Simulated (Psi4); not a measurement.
# BNH3Cl (SMILES NBCl) at r2SCAN/aug-cc-pVDZ

Aim: the vertical singlet–triplet gap of BNH3Cl at r2SCAN/aug-cc-pVDZ, from 2 runs. 

The calculation is run with Psi4 1.11.

1 further run of the same task is left out (set aside as unsound or not needed). Runs told in other sessions of the task aren't counted.

### 1 The structure to begin with

BNH3Cl has 6 atoms, charge 0, and is taken as a singlet. SMILES: `NBCl`. The shape is that of a PBE0-D4/def2-TZVP optimisation.

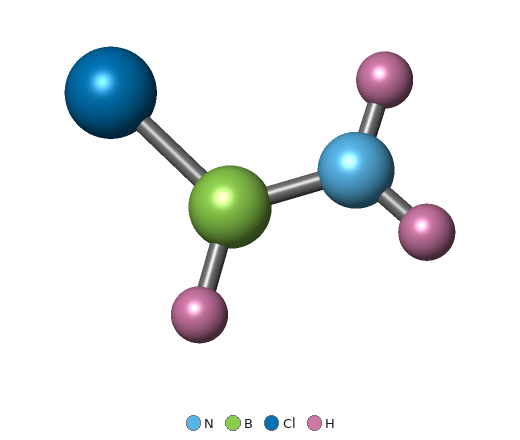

The structure, seen from a chosen angle (nitrogen blue, boron green, chlorine blue, hydrogen pink).

### 2 Energy and gradient at r2SCAN/aug-cc-pVDZ

The input, job.py:

```python
import psi4

psi4.set_memory(2200000000)
psi4.set_num_threads(1)
psi4.set_output_file('run.log', False)

mol = psi4.geometry("""
N     -0.395600    -0.007800    -0.658000
B      0.369600    -0.158900     0.483700
Cl     0.529900     1.189300     1.616000
H     -0.511800    -0.749300    -1.326600
H     -0.878600     0.844500    -0.888200
H      0.928800    -1.181900     0.727100
units angstrom
symmetry c1
""")

psi4.set_options({
    'basis': 'aug-cc-pVDZ',
    'reference': 'rks',
    'puream': True,
    'e_convergence': 1e-09,
    'd_convergence': 1e-08,
    'scf_type': 'pk',
    'dft_radial_points': 99,
    'dft_spherical_points': 590,
})

result, w = psi4.gradient('r2scan', return_wfn=True)
psi4.oeprop(w, 'QUADRUPOLE', 'MULLIKEN_CHARGES', 'DIPOLE', title='R2SCAN')
print('gradient / Eh bohr^-1')
print(result.np.round(6))
print(f'energy = {w.energy():.10f} Eh')
for k, v in sorted(psi4.core.scalar_variables().items()):
    print(f'{k:45s} {v:18.10f}')
```

Started as:

```bash
python job.py
```

run.log:

```text
[...]
  Running in c1 symmetry.
[...]
  Nuclear repulsion =   85.398153537645072
[...]
  Multiplicity = 1
[...]
  Nalpha       = 16
  Nbeta        = 16
[...]
    Number of basis functions: 100
[...]
   @RKS iter   1:  -541.23998025137610   -8.91084e-02   9.06998e-03 ADIIS/DIIS
[...]
   @RKS iter  11:  -541.63042478966486   -6.48015e-11   9.49006e-09 DIIS
[...]
    Orbital Energies [Eh]
    ---------------------
    Doubly Occupied:
       1A   -101.195253     2A    -14.191701     3A     -9.359367
       4A     -7.101802     5A     -7.096589     6A     -7.095108
       7A     -6.675775     8A     -0.861132     9A     -0.783631
      10A     -0.508201    11A     -0.499027    12A     -0.404883
      13A     -0.343993    14A     -0.327363    15A     -0.277690
      16A     -0.271664
[...]
  @RKS Final Energy:  -541.63042478966486
   => Energetics <=
    Nuclear Repulsion Energy =             85.3981535376450722
    One-Electron Energy =                -914.3127688403732236
    Two-Electron Energy =                 327.5895841567536309
    DFT Exchange-Correlation Energy =     -40.3053936436903157
    Empirical Dispersion Energy =           0.0000000000000000
    VV10 Nonlocal Energy =                  0.0000000000000000
    Total Energy =                       -541.6304247896648576
[...]
  -Total Gradient:
     Atom            X                  Y                   Z
    ------   -----------------  -----------------  -----------------
       1        0.001156704947    -0.000537682241     0.001517519999
       2       -0.001940942943     0.004455372369    -0.000240762852
       3       -0.000363342804    -0.005083924173    -0.003891104284
       4        0.000425935979     0.003496075575     0.002944518937
       5        0.002318818625    -0.004150229318     0.001078216900
       6       -0.001438599494     0.002677615693    -0.000596708491
[...]
 Multipole Moments:
 ------------------------------------------------------------------------------------
     Multipole            Electronic (a.u.)      Nuclear  (a.u.)        Total (a.u.)
 ------------------------------------------------------------------------------------
 L = 1.  Multiply by 2.5417464519 to convert [e a0] to [Debye]
 Dipole X            :          1.0631715           -1.5168329           -0.4536615
 Dipole Y            :          2.2443170           -2.5325794           -0.2882624
 Dipole Z            :          3.1750669           -4.0964306           -0.9213637
 Magnitude           :                                                    1.0666841
 L = 2.  Multiply by 1.3450342976 to convert [e a0^2] to [Debye ang]
 Quadrupole XX       :        -42.5510452           23.7531598          -18.7978853
 Quadrupole XY       :        -16.6205446           16.6493422            0.0287976
[...]
  Mulliken Charges: (a.u.)
   Center  Symbol    Alpha    Beta     Spin     Total
       1     N     3.45822  3.45822  0.00000  0.08356
       2     B     2.56642  2.56642  0.00000 -0.13285
       3    CL     8.64975  8.64975  0.00000 -0.29949
       4     H     0.51817  0.51817  0.00000 -0.03634
       5     H     0.49284  0.49284  0.00000  0.01431
       6     H     0.31460  0.31460  0.00000  0.37080
   Total alpha = 16.00000, Total beta = 16.00000, Total charge = -0.00000
```

Standard output:

```text
gradient / Eh bohr^-1
[[ 0.001157 -0.000538  0.001518]
 [-0.001941  0.004455 -0.000241]
 [-0.000363 -0.005084 -0.003891]
 [ 0.000426  0.003496  0.002945]
 [ 0.002319 -0.00415   0.001078]
 [-0.001439  0.002678 -0.000597]]
energy = -541.6304247897 Eh
CURRENT ENERGY                                   -541.6304247897
CURRENT REFERENCE ENERGY                         -541.6304247897
DD SOLVATION ENERGY                                 0.0000000000
DFT FUNCTIONAL TOTAL ENERGY                      -541.6304247897
DFT TOTAL ENERGY                                 -541.6304247897
DFT VV10 ENERGY                                     0.0000000000
DFT XC ENERGY                                     -40.3053936437
GRID ELECTRONS ALPHA                               15.9999999024
GRID ELECTRONS BETA                                15.9999999024
GRID ELECTRONS TOTAL                               31.9999998048
NUCLEAR REPULSION ENERGY                           85.3981535376
ONE-ELECTRON ENERGY                              -914.3127688404
PCM POLARIZATION ENERGY                             0.0000000000
PE ENERGY                                           0.0000000000
SCF ITERATION ENERGY                             -541.6304247897
SCF ITERATIONS                                     11.0000000000
SCF TOTAL ENERGY                                 -541.6304247897
TWO-ELECTRON ENERGY                               327.5895841568
XC GRID RADIAL POINTS                              99.0000000000
XC GRID SPHERICAL POINTS                          590.0000000000
XC GRID TOTAL POINTS                           337828.0000000000
```

Run time: 37 s. Hardware: 1 thread of Intel Xeon 6975P-C (Granite Rapids), shared host; peak memory 1.3 GiB.

### 3 The triplet: the energy at U-r2SCAN/aug-cc-pVDZ

The input, input.json:

```json
{
  "schema_name": "qcschema_input",
  "schema_version": 1,
  "molecule": {
    "schema_name": "qcschema_molecule",
    "schema_version": 2,
    "symbols": ["N", "B", "Cl", "H", "H", "H"],
    "geometry": [-0.74757565, -0.01473986, -1.24343979, 0.69844278, -0.30027748, 0.91406053, 1.00136587, 2.24745128, 3.05379742, -0.96716183, -1.41597179, -2.50691068, -1.66031337, 1.59587371, -1.67845474, 1.75517762, -2.23346731, 1.37401987],
    "molecular_charge": 0,
    "molecular_multiplicity": 3,
    "fix_symmetry": "c1",
    "fix_com": true,
    "fix_orientation": true
  },
  "driver": "energy",
  "model": {
    "method": "r2scan",
    "basis": "aug-cc-pVDZ"
  },
  "keywords": {
    "reference": "uks",
    "puream": true,
    "e_convergence": 1e-09,
    "d_convergence": 1e-08,
    "scf_type": "pk",
    "dft_radial_points": 99,
    "dft_spherical_points": 590,
    "maxiter": 100
  }
}
```

Started as:

```bash
psi4 --qcschema input.json -n 1 --memory 2200MB
```

stdout:

```text
[...]
  Running in c1 symmetry.
[...]
  Nuclear repulsion =   85.398153575896458
[...]
  Multiplicity = 3
[...]
  Nalpha       = 17
  Nbeta        = 15
[...]
    Number of basis functions: 100
[...]
   @UKS iter   1:  -540.75689243415343    3.93979e-01   1.07913e-02 ADIIS/DIIS
[...]
   @UKS iter  17:  -541.40938419314989   -4.77485e-12   6.76806e-09 DIIS
[...]
   @S^2 Observed:                2.010891718E+00
[...]
    Orbital Energies [Eh]
    ---------------------
    Alpha Occupied:
       1A   -101.216843     2A    -14.286449     3A     -9.377755
       4A     -7.120175     5A     -7.118550     6A     -7.113039
       7A     -6.610966     8A     -0.943862     9A     -0.798052
      10A     -0.563304    11A     -0.552016    12A     -0.407845
      13A     -0.405904    14A     -0.332707    15A     -0.324446
      16A     -0.277290    17A     -0.061586
    Alpha Virtual:
      18A     -0.023934    19A      0.014697    20A      0.032009
      21A      0.035912    22A      0.047965    23A      0.061991
      24A      0.073550    25A      0.084328    26A      0.093327
[...]
  @UKS Final Energy:  -541.40938419314989
   => Energetics <=
    Nuclear Repulsion Energy =             85.3981535758964583
    One-Electron Energy =                -913.5104313404131062
    Two-Electron Energy =                 326.9866419158221333
    DFT Exchange-Correlation Energy =     -40.2837483444553683
    Empirical Dispersion Energy =           0.0000000000000000
    VV10 Nonlocal Energy =                  0.0000000000000000
    Total Energy =                       -541.4093841931498901
  UHF NO Occupations:
  HONO-2 :   15  A 1.9973548
  HONO-1 :   16  A 1.0000000
[...]
 Multipole Moments:
 ------------------------------------------------------------------------------------
     Multipole            Electronic (a.u.)      Nuclear  (a.u.)        Total (a.u.)
 ------------------------------------------------------------------------------------
 L = 1.  Multiply by 2.5417464519 to convert [e a0] to [Debye]
 Dipole X            :        -15.4459883           14.4101066           -1.0358817
 Dipole Y            :        -34.3447493           34.5485399            0.2037907
 Dipole Z            :        -46.5158349           44.9694347           -1.5464002
 Magnitude           :                                                    1.8724143
[...]
```

The result, in JSON:

```text
{
 "driver": "energy",
 "model": {
  "method": "r2scan",
  "basis": "aug-cc-pVDZ"
 },
 "success": true,
 "return_result": -541.4093841931499,
 "properties": {
  "calcinfo_nbasis": 100,
  "calcinfo_nmo": 100,
  "calcinfo_nalpha": 17,
  "calcinfo_nbeta": 15,
  "calcinfo_natom": 6,
  "nuclear_repulsion_energy": 85.39815357589646,
  "return_energy": -541.4093841931499,
  "scf_one_electron_energy": -913.5104313404131,
  "scf_two_electron_energy": 326.98664191582213,
  "scf_xc_energy": -40.28374834445537,
  "scf_dipole_moment": [-1.0358817053821792, 0.2037906717045459, -1.5464002066125815],
  "scf_total_energy": -541.4093841931499,
  "scf_iterations": 17
 }
}
```

It took 57 s on 1 thread of Intel Xeon 6975P-C (Granite Rapids), shared host; peak memory 1.3 GiB.

### 4 Summary of results

Level: r2SCAN/aug-cc-pVDZ.

| quantity | value |
| --- | --- |
| singlet: total energy | -541.63042 Eh |
| singlet: dipole moment | 2.71 D |
| singlet: HOMO energy | -7.39 eV |
| singlet: LUMO energy | -0.51 eV |
| singlet: HOMO–LUMO gap | 6.88 eV |
| singlet: largest force on an atom | 0.330 eV/Å |
| triplet: total energy | -541.40938 Eh |
| triplet: dipole moment | 4.76 D |
| triplet: HOMO energy (highest over α and β) | -1.68 eV |
| triplet: ⟨S²⟩ | 2.011 |
| vertical energy of the triplet above the singlet | 6.015 eV |

In words: At this shape the triplet lies 6.01 eV (139 kcal/mol) above the singlet. The largest force (singlet) is 0.33 eV/Å: the shape isn't a stationary point for this species at this level.
